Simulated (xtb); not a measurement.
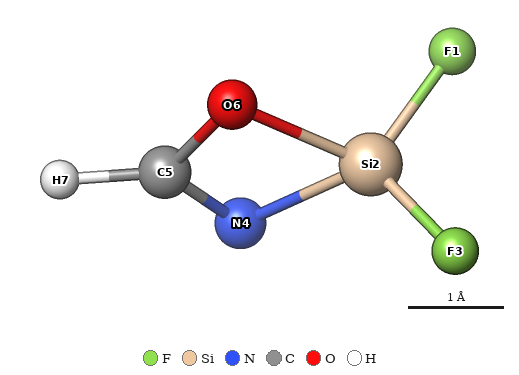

**Figure 1.** The starting structure (ball-and-stick view, seen at a tilt; atoms are numbered from 1 in the order of the input).

## Run report: CHF2NOSi, geometry relaxation (part 1 of 3)

- system: CHF2NOSi
- method: GFN2-xTB (xtb 6.7.1)

The atoms were displaced at random from an optimised geometry.

**What the program printed**
```
* xtb version 6.7.1
   ID    Z sym.   atoms
    1    9 f      1, 3
    2   14 si     2
    3    7 n      4
    4    6 c      5
    5    8 o      6
    6    1 h      7

           -------------------------------------------------
          |                Calculation Setup                |
           -------------------------------------------------

          program call               : xtb mol.coord --opt extreme --gfn2
          coordinate file            : mol.coord
          omp threads                :                     1

           -------------------------------------------------
          |                 G F N 2 - x T B                 |
           -------------------------------------------------

      * Hamiltonian:
        H0-scaling (s, p, d)           1.850000    2.230000    2.230000
        zeta-weighting                 0.500000
      * Dispersion:
        s8                             2.700000
        a1                             0.520000
        a2                             5.000000
        s9                             5.000000
      * Repulsion:
        kExp                           1.500000    1.000000
        rExp                           1.000000
      * Coulomb:
        alpha                          2.000000
        third order                    shell-resolved
        anisotropic                    true
        a3                             3.000000
        a5                             4.000000
        cn-shift                       1.200000
        cn-exp                         4.000000
        max-rad                        5.000000

          ...................................................
          :                      SETUP                      :
          :.................................................:
          :  # basis functions                  31          :
          :  # atomic orbitals                  30          :
          :  # shells                           14          :
          :  # electrons                        34          :
          :  max. iterations                   250          :
          :  Hamiltonian                  GFN2-xTB          :
          :  restarted?                      false          :
          :  GBSA solvation                  false          :
          :  PC potential                    false          :
          :  electronic temp.          300.0000000     K    :
          :  accuracy                    1.0000000          :
          :  -> integral cutoff          0.2500000E+02      :
          :  -> integral neglect         0.1000000E-07      :
          :  -> SCF convergence          0.1000000E-05 Eh   :
          :  -> wf. convergence          0.1000000E-03 e    :
          :  Broyden damping             0.4000000          :
          :  net charge                          0          :
          :  unpaired electrons                  0          :
          ...................................................

 iter      E             dE          RMSdq      gap      omega  full diag
   1    -20.9541159 -0.209541E+02  0.923E+00    3.92       0.0  T
   2    -21.0331981 -0.790822E-01  0.495E+00    3.76       1.0  T
   3    -21.0298469  0.335117E-02  0.233E+00    3.46       1.0  T
   4    -21.0434067 -0.135598E-01  0.110E+00    3.58       1.0  T
   5    -21.0467935 -0.338678E-02  0.550E-01    3.47       1.0  T
   6    -21.0468982 -0.104647E-03  0.196E-01    3.52       1.0  T
   7    -21.0468941  0.405564E-05  0.172E-01    3.48       1.0  T
   8    -21.0469501 -0.559773E-04  0.808E-02    3.50       1.0  T
   9    -21.0469746 -0.245426E-04  0.305E-02    3.50       1.2  T
  10    -21.0469799 -0.529036E-05  0.396E-03    3.50       9.5  T
  11    -21.0469799 -0.150470E-08  0.129E-03    3.50      29.3  T
  12    -21.0469799  0.247631E-08  0.114E-03    3.50      33.2  T
  13    -21.0469799 -0.579991E-08  0.311E-04    3.50     121.5  T
  14    -21.0469799 -0.387658E-09  0.108E-04    3.50     350.4  T

   *** convergence criteria satisfied after 14 iterations ***

         #    Occupation            Energy/Eh            Energy/eV
      -------------------------------------------------------------
         1        2.0000           -0.9546954             -25.9786
       ...           ...                  ...                  ...
        11        2.0000           -0.5697736             -15.5043
        12        2.0000           -0.5656689             -15.3926
        13        2.0000           -0.5610818             -15.2678
        14        2.0000           -0.5298734             -14.4186
        15        2.0000           -0.4980604             -13.5529
        16        2.0000           -0.4578082             -12.4576
        17        2.0000           -0.4155746             -11.3084 (HOMO)
        18                         -0.2868862              -7.8066 (LUMO)
        19                         -0.2275694              -6.1925
        20                         -0.1547236              -4.2102
        21                         -0.1299374              -3.5358
        22                         -0.0556429              -1.5141
       ...                                ...                  ...
        30                          1.0565777              28.7509
      -------------------------------------------------------------
                  HL-Gap            0.1286884 Eh            3.5018 eV
             Fermi-level           -0.3512304 Eh           -9.5575 eV

 SCC (total)                   0 d,  0 h,  0 min,  0.004 sec
 SCC setup                      ...        0 min,  0.000 sec (  1.315%)
 Dispersion                     ...        0 min,  0.000 sec (  0.549%)
 classical contributions        ...        0 min,  0.000 sec (  0.228%)
 integral evaluation            ...        0 min,  0.001 sec ( 15.662%)
 iterations                     ...        0 min,  0.002 sec ( 53.716%)
 molecular gradient             ...        0 min,  0.001 sec ( 27.351%)
 printout                       ...        0 min,  0.000 sec (  1.038%)

         :::::::::::::::::::::::::::::::::::::::::::::::::::::
         ::                     SUMMARY                     ::
         :::::::::::::::::::::::::::::::::::::::::::::::::::::
         :: total energy             -20.934025098365 Eh    ::
         :: gradient norm              0.063688606779 Eh/a0 ::
         :: HOMO-LUMO gap              3.501788410752 eV    ::
         ::.................................................::
         :: SCC energy               -21.046979270034 Eh    ::
         :: -> isotropic ES            0.077970844252 Eh    ::
         :: -> anisotropic ES         -0.001894504124 Eh    ::
         :: -> anisotropic XC          0.000105881107 Eh    ::
         :: -> dispersion             -0.003934991181 Eh    ::
         :: repulsion energy           0.112954171669 Eh    ::
         :: add. restraining           0.000000000000 Eh    ::
         :: total charge              -0.000000000000 e     ::
         :::::::::::::::::::::::::::::::::::::::::::::::::::::

      -----------------------------------------------------------
     |                   =====================                   |
     |                        A N C O P T                        |
     |                   =====================                   |
     |               Approximate Normal Coordinate               |
     |                Rational Function Optimizer                |
      -----------------------------------------------------------
      -----------------------------------------------------------
     |                   =====================                   |
     |                        A N C O P T                        |
     |                   =====================                   |
     |               Approximate Normal Coordinate               |
     |                Rational Function Optimizer                |
      -----------------------------------------------------------

          ...................................................
          :                      SETUP                      :
          :.................................................:
          :   optimization level           extreme          :
          :   max. optcycles                   200          :
          :   ANC micro-cycles                  20          :
          :   degrees of freedom                15          :
          :.................................................:
          :   RF solver                   davidson          :
          :   write xtbopt.log                true          :
          :   linear?                        false          :
          :   energy convergence         0.5000000E-07 Eh   :
          :   grad. convergence          0.5000000E-04 Eh/α :
          :   maxmium RF displ.          1.0000000          :
          :   Hlow (freq-cutoff)         0.1000000E-01      :
          :   Hmax (freq-cutoff)         5.0000000          :
          :   S6 in model hess.         20.0000000          :
          ...................................................

generating ANC from exact Hessian ...
Using Lindh-Hessian (1995)
 Shifting diagonal of input Hessian by    0.0000000000000000
 Lowest  eigenvalues of input Hessian
    0.000000    0.000000    0.000000    0.000000    0.000000    0.000000
    0.020802    0.089713    0.103425    0.126581    0.162277    0.199064
    0.254352    0.342654    0.589820    0.770853    0.998072    1.765923
 Highest eigenvalues
    0.770853    0.998072    1.765923    1.962733    2.052731    2.191959

........................................................................
.............................. CYCLE    1 ..............................
........................................................................

 iter      E             dE          RMSdq      gap      omega  full diag
   1    -21.0469799 -0.210470E+02  0.129E-05    3.50       0.0  T
   2    -21.0469799 -0.284217E-12  0.805E-06    3.50    4697.4  T
   3    -21.0469799 -0.131450E-12  0.467E-06    3.50    8086.7  T
     SCC iter.                  ...        0 min,  0.001 sec
     gradient                   ...        0 min,  0.001 sec
 * total energy  :   -20.9340251 Eh     change       -0.5913492E-10 Eh
   gradient norm :     0.0636886 Eh/α   predicted     0.0000000E+00 (-100.00%)
   displ. norm   :     0.2455249 α      lambda       -0.8064090E-02
   maximum displ.:     0.1824752 α      in ANC's #1, #6, #5, ...

........................................................................
.............................. CYCLE    2 ..............................
........................................................................

 iter      E             dE          RMSdq      gap      omega  full diag
   1    -21.0544730 -0.210545E+02  0.695E-01    3.63       0.0  T
   2    -21.0545433 -0.703830E-04  0.431E-01    3.66       1.0  T
   3    -21.0544169  0.126469E-03  0.262E-01    3.60       1.0  T
   4    -21.0545856 -0.168723E-03  0.536E-02    3.64       1.0  T
   5    -21.0545875 -0.193525E-05  0.327E-02    3.63       1.2  T
   6    -21.0545881 -0.613336E-06  0.875E-03    3.63       4.3  T
   7    -21.0545881 -0.102737E-07  0.207E-03    3.64      18.2  T
   8    -21.0545882 -0.139241E-07  0.164E-03    3.64      23.1  T
   9    -21.0545882 -0.442712E-08  0.380E-04    3.64      99.4  T
  10    -21.0545882 -0.367315E-10  0.130E-04    3.64     290.0  T
     SCC iter.                  ...        0 min,  0.001 sec
     gradient                   ...        0 min,  0.001 sec
 * total energy  :   -20.9391309 Eh     change       -0.5105766E-02 Eh
   gradient norm :     0.0347772 Eh/α   predicted    -0.4275102E-02 ( -16.27%)
   displ. norm   :     0.1218391 α      lambda       -0.1936708E-02
   maximum displ.:     0.0817580 α      in ANC's #1, #5, #8, ...

........................................................................
.............................. CYCLE    3 ..............................
........................................................................

 iter      E             dE          RMSdq      gap      omega  full diag
   1    -21.0600187 -0.210600E+02  0.389E-01    3.72       0.0  T
   2    -21.0600571 -0.383559E-04  0.245E-01    3.73       1.0  T
   3    -21.0600435  0.135861E-04  0.127E-01    3.71       1.0  T
   4    -21.0600564 -0.128935E-04  0.364E-02    3.72       1.0  T
   5    -21.0600635 -0.706334E-05  0.231E-02    3.71       1.6  T
   6    -21.0600640 -0.562763E-06  0.981E-03    3.72       3.9  T
   7    -21.0600641 -0.675522E-07  0.300E-03    3.72      12.6  T
   8    -21.0600641 -0.471373E-07  0.604E-04    3.72      62.6  T
   9    -21.0600641 -0.248015E-09  0.187E-04    3.72     202.0  T
     SCC iter.                  ...        0 min,  0.001 sec
     gradient                   ...        0 min,  0.001 sec
 * total energy  :   -20.9402500 Eh     change       -0.1119101E-02 Eh
   gradient norm :     0.0138422 Eh/α   predicted    -0.9827315E-03 ( -12.19%)
   displ. norm   :     0.0389785 α      lambda       -0.2713735E-03
   maximum displ.:     0.0225766 α      in ANC's #1, #3, #8, ...

........................................................................
.............................. CYCLE    4 ..............................
........................................................................

 iter      E             dE          RMSdq      gap      omega  full diag
   1    -21.0615444 -0.210615E+02  0.157E-01    3.71       0.0  T
   2    -21.0615510 -0.656643E-05  0.929E-02    3.71       1.0  T
   3    -21.0615507  0.350457E-06  0.402E-02    3.71       1.0  T
   4    -21.0615504  0.291744E-06  0.153E-02    3.71       2.5  T
   5    -21.0615517 -0.127992E-05  0.546E-03    3.71       6.9  T
   6    -21.0615517 -0.621996E-08  0.284E-03    3.71      13.3  T
   7    -21.0615517 -0.173722E-08  0.775E-04    3.71      48.8  T
   8    -21.0615517 -0.137855E-08  0.295E-04    3.71     128.1  T
     SCC iter.                  ...        0 min,  0.001 sec
     gradient                   ...        0 min,  0.001 sec
 * total energy  :   -20.9404148 Eh     change       -0.1648150E-03 Eh
   gradient norm :     0.0067129 Eh/α   predicted    -0.1358933E-03 ( -17.55%)
   displ. norm   :     0.0307110 α      lambda       -0.1351002E-03
   maximum displ.:     0.0192849 α      in ANC's #5, #3, #9, ...

........................................................................
.............................. CYCLE    5 ..............................
........................................................................
```

Timing: the xtb run behind this (7 atoms in its input) took 0.07 s (wall time) on one thread of Intel Xeon 6975P-C (Granite Rapids). Launch command: `xtb mol.coord --opt extreme --gfn2 > out.txt 2> xtb.err`. The host was shared, so the time is rough.
